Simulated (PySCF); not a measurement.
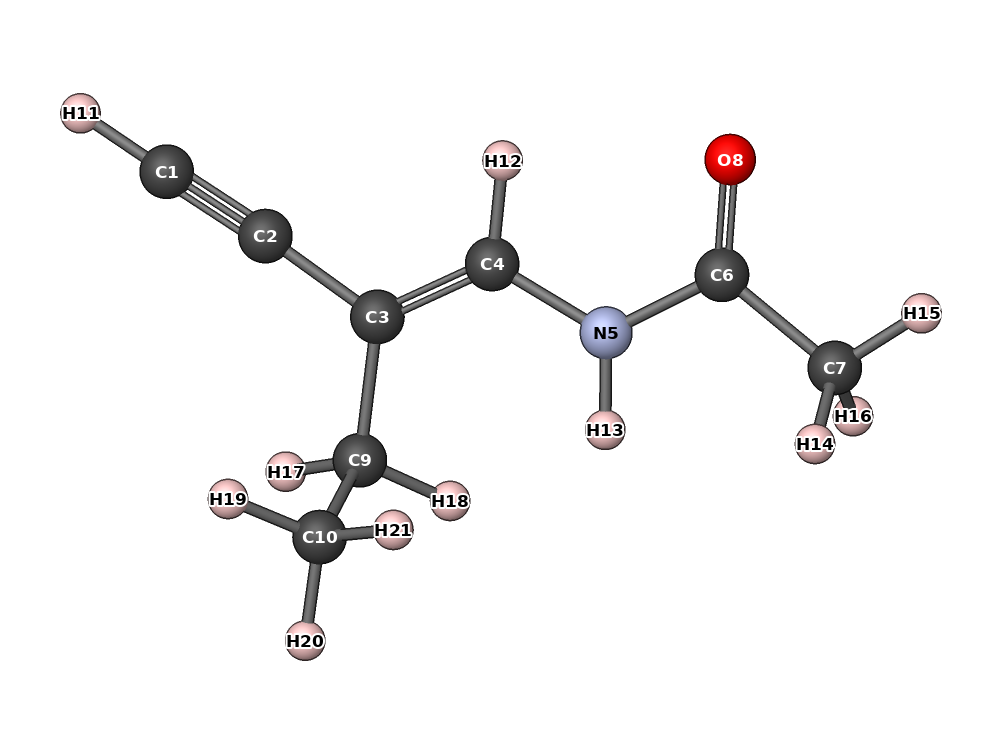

The questions are on ESP-fitted charges. The computed structure is the end point of a PBE0-D3(BJ)/def2-SVP optimisation. No frequency run is at hand to confirm it as a minimum. Properties computed with PBE0/pcSseg-1 in benzene (IEF-PCM) (PySCF 2.14.0).

> Which atom carries the highest charge (most positive or least negative)?

C6 (0.77 e).

> And the lowest?

C7 (−0.62 e).

List the ESP-fitted charges.

```csv
atom,value (e)
C1,−0.49
C2,0.09
C3,−0.30
C4,0.03
N5,−0.50
C6,0.77
C7,−0.62
O8,−0.58
C9,0.25
C10,−0.32
H11,0.32
H12,0.18
H13,0.38
H14,0.17
H15,0.18
H16,0.17
H17,0.03
H18,−0.02
H19,0.11
H20,0.07
H21,0.08
```

Run time: the PBE0/pcSseg-1 NMR shielding run behind this (21 atoms in its input) took 52 s of wall time on one thread (processor not recorded).
